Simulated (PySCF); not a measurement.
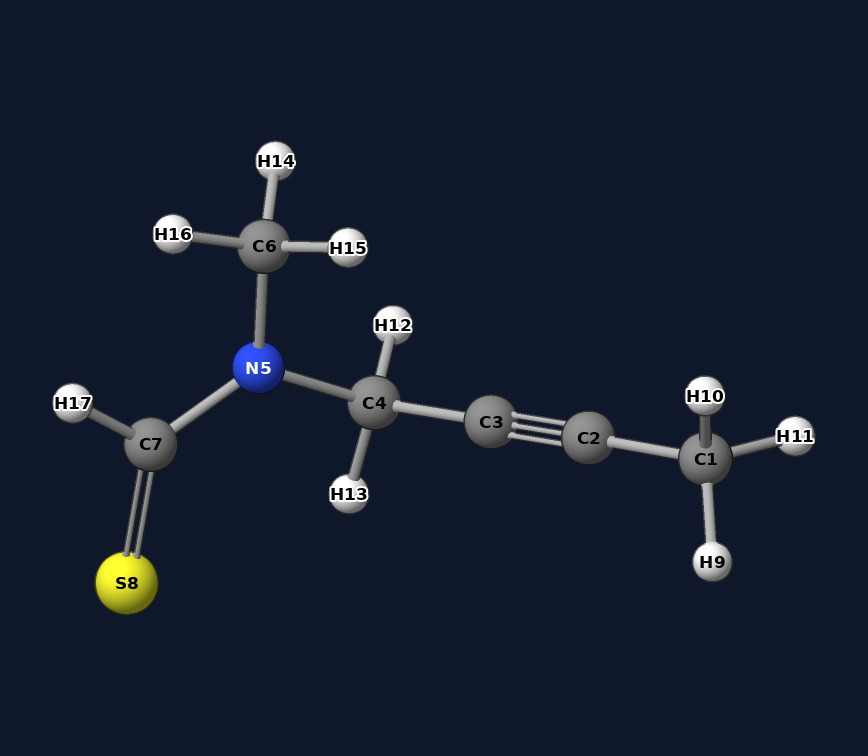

The questions are on isotropic NMR shieldings of the C atoms. The computed structure is the end point of a PBE0-D3(BJ)/def2-SVP optimisation. No frequency run is at hand to confirm it as a minimum. Method: GIAO PBE0/pcSseg-1 NMR shielding, non-relativistic, IEF-PCM acetonitrile (PySCF 2.14.0).

Give the isotropic NMR shieldings of the C atoms atom by atom.

```tsv
atom	σ (ppm)
C1	181.0
C2	95.6
C3	106.7
C4	148.1
C6	142.2
C7	−13.8
```

Run time: the PBE0/pcSseg-1 NMR shielding run behind this (17 atoms in its input) took 75 s of wall time on one thread (processor not recorded).
